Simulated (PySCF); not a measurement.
NMR shielding calculation, with input and output: C5H13N

C5H13N (n-butylmethylamine), SMILES CCCCNC, computed with GIAO KT2/pcSseg-1 NMR shielding, non-relativistic, IEF-PCM cyclohexane (PySCF 2.14.0).

The geometry comes from this level: GFN2-xTB, MD frame at 6225 fs, 220 K. Figures and captions count atoms from 1; the log counts them from 0 in places.

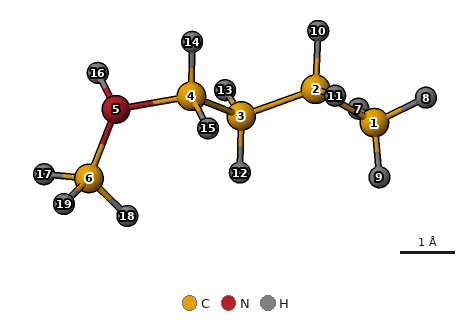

Figure 1. The structure as given in the input (ball-and-stick view, seen at a tilt; atoms are numbered from 1 in the order of the input).

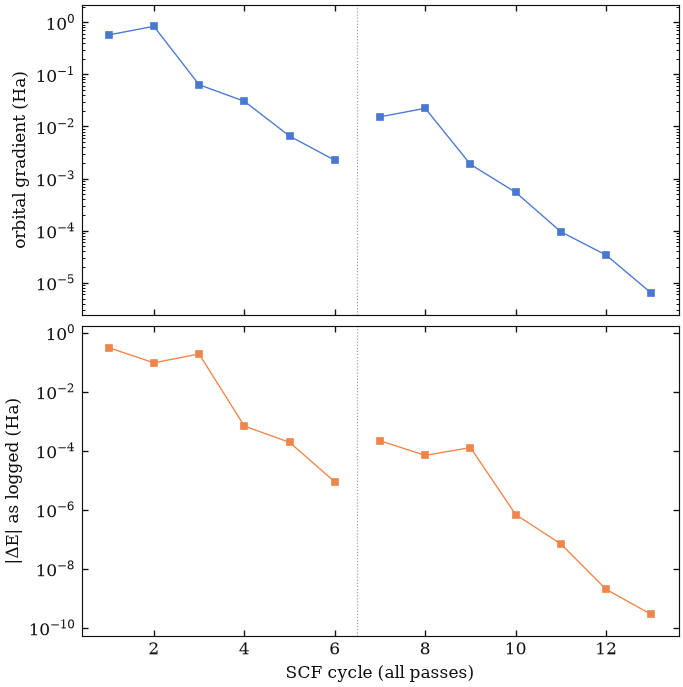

Figure 2. Convergence of the self-consistent field: orbital gradient and size of the energy change against the SCF cycle. The dotted line marks the change from a coarse to the final integration grid. The first 6 cycles use a coarse grid, the final grid takes over at cycle 7, and the field converges after 13 cycles in all.

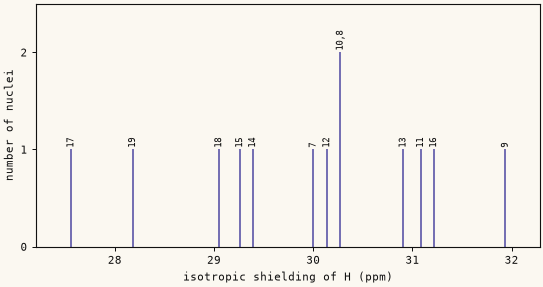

Figure 3. Isotropic shieldings of the hydrogen nuclei in this fixed geometry, labelled by atom number; shielding grows to the right, so chemical shift grows to the left. The least shielded is H17 (27.6 ppm), the most shielded H9 (31.9 ppm).

The input and output of the run follow.

## Input
```
{"job": {"kind": "nmr", "xc": "KT2", "basis": "pcSseg-1", "pop": false, "solvent": "cyclohexane"}, "charge": 0, "multiplicity": 1}
C     -2.149686     2.450901    -1.086220
C     -1.008553     3.082843    -0.215580
C     -0.026466     2.127128     0.395818
C      1.244588     2.824435     0.901910
N      2.175670     2.044595     1.695250
C      2.777054     0.857600     1.195088
H     -2.719489     1.791417    -0.385556
H     -2.840210     3.224888    -1.438614
H     -1.818300     1.891410    -1.891766
H     -1.487591     3.711483     0.558288
H     -0.566358     3.821580    -0.844956
H      0.286087     1.381777    -0.305884
H     -0.586102     1.692125     1.215152
H      1.075107     3.664713     1.525046
H      1.781856     3.129049     0.017764
H      1.745380     1.900318     2.601927
H      2.807221     0.063759     2.038625
H      2.286235     0.420295     0.346523
H      3.848192     1.005051     0.882803
```

The first line tells a small driver script what to run in PySCF; the rest is the geometry in Å.

Launch command:
```bash
OMP_NUM_THREADS=1 python <driver script> task.json out
```

## The program's output
```
coarse grid: 14552 points
cycle   1  E = -257.2787670643  dE =  3.083e-01  |g| = 5.721e-01  |ddm| = 3.639e+00
cycle   2  E = -257.1844630918  dE =  9.430e-02  |g| = 8.363e-01  |ddm| = 1.508e+00
cycle   3  E = -257.3722677203  dE = -1.878e-01  |g| = 6.328e-02  |ddm| = 9.396e-01
cycle   4  E = -257.3729475524  dE = -6.798e-04  |g| = 3.050e-02  |ddm| = 7.830e-02
cycle   5  E = -257.3731378282  dE = -1.903e-04  |g| = 6.545e-03  |ddm| = 3.328e-02
cycle   6  E = -257.3731465822  dE = -8.754e-06  |g| = 2.248e-03  |ddm| = 8.611e-03
final grid: 136872 points
cycle   7  E = -257.3630802686  dE = -2.153e-04  |g| = 1.533e-02  |ddm| = 4.983e-02
cycle   8  E = -257.3630111948  dE =  6.907e-05  |g| = 2.233e-02  |ddm| = 3.448e-02
cycle   9  E = -257.3631379104  dE = -1.267e-04  |g| = 1.873e-03  |ddm| = 2.225e-02
cycle  10  E = -257.3631385923  dE = -6.819e-07  |g| = 5.449e-04  |ddm| = 2.098e-03
cycle  11  E = -257.3631386610  dE = -6.870e-08  |g| = 9.527e-05  |ddm| = 5.796e-04
cycle  12  E = -257.3631386630  dE = -1.995e-09  |g| = 3.404e-05  |ddm| = 1.382e-04
cycle  13  E = -257.3631386633  dE = -2.811e-10  |g| = 6.329e-06  |ddm| = 3.156e-05
converged SCF energy = -257.3631386633

GIAO shielding tensors (ppm)
atom      isotropic    diamagn.    paramagn.     s11        s22        s33       span
  0 C      168.574     248.598     -80.025    153.752    164.394    187.575     33.823
  1 C      162.898     244.122     -81.224    148.538    163.262    176.895     28.358
  2 C      157.237     248.113     -90.876    129.868    168.432    173.410     43.542
  3 C      133.517     245.229    -111.713    100.112    134.660    165.778     65.665
  4 N      227.705     320.005     -92.300    185.440    218.654    279.020     93.580
  5 C      149.212     249.529    -100.317    122.979    139.643    185.014     62.034
  6 H       29.999      31.150      -1.151     25.968     28.392     35.637      9.669
  7 H       30.284      26.411       3.873     25.877     27.631     37.343     11.467
  8 H       31.937      33.401      -1.464     28.090     30.104     37.617      9.527
  9 H       30.262      28.486       1.776     25.338     29.777     35.671     10.333
 10 H       31.082      29.407       1.675     25.687     31.666     35.891     10.204
 11 H       30.137      35.787      -5.650     24.758     32.376     33.276      8.518
 12 H       30.906      34.758      -3.852     26.225     31.329     35.164      8.939
 13 H       29.389      28.617       0.772     22.801     31.153     34.213     11.411
 14 H       29.259      29.687      -0.428     23.901     30.630     33.245      9.344
 15 H       31.214      33.877      -2.663     21.399     32.173     40.070     18.671
 16 H       27.558      29.619      -2.061     23.219     25.585     33.870     10.651
 17 H       29.048      35.200      -6.152     23.772     29.103     34.270     10.499
 18 H       28.179      26.923       1.256     23.043     26.134     35.359     12.316
```

## Summary

```json
{"quantity": "outcome", "value": "converged"}
{"quantity": "total energy", "value": "−257.363139 hartree"}
{"quantity": "HOMO", "value": "−4.66 eV"}
{"quantity": "LUMO", "value": "0.54 eV"}
{"quantity": "dipole moment", "value": "0.99 D"}
{"quantity": "isotropic shielding, C", "value": "133.5 to 168.6 ppm"}
{"quantity": "isotropic shielding, N", "value": "227.7 ppm"}
{"quantity": "isotropic shielding, H", "value": "27.6 to 31.9 ppm"}
{"quantity": "hardware", "value": "1 CPU thread, shared host"}
{"quantity": "wall time", "value": "29 s"}
{"quantity": "peak memory", "value": "0.73 GiB"}
```

Hardware: one thread of Arm Neoverse N1. The machine was shared with other jobs.
